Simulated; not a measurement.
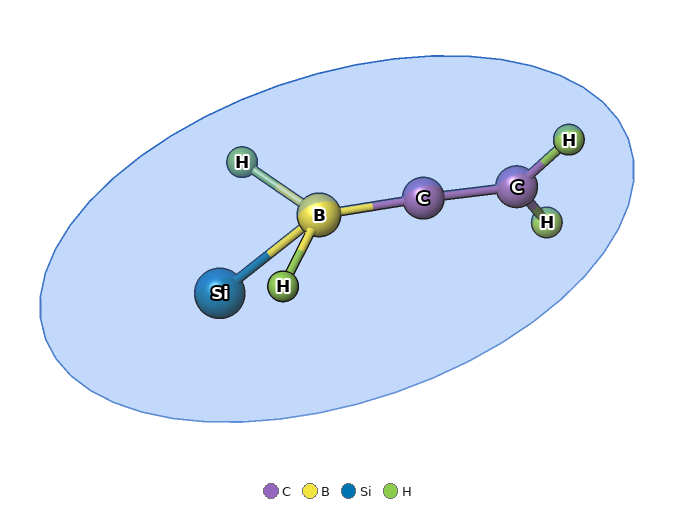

All proper rotation axes (lines) and mirror planes (discs) of the structure are drawn in. Atoms fade into the background with distance from the viewer. State: charge +1, singlet. The computed structure is the end point of a PBE0-D4/def2-TZVP optimisation. No frequency run is at hand to confirm it as a minimum.

> Name the symmetry elements and the point group.

It has 1 mirror plane. Point group Cs. The group has 2 operations. The geometry is achiral, and symmetry allows a dipole moment.

The PBE0-D4/def2-TZVP run behind this (8 atoms in its input) took 19 s of wall time on 2 threads of Intel Xeon Platinum 8488C. The host was shared, so the time is rough. The program was a development build.
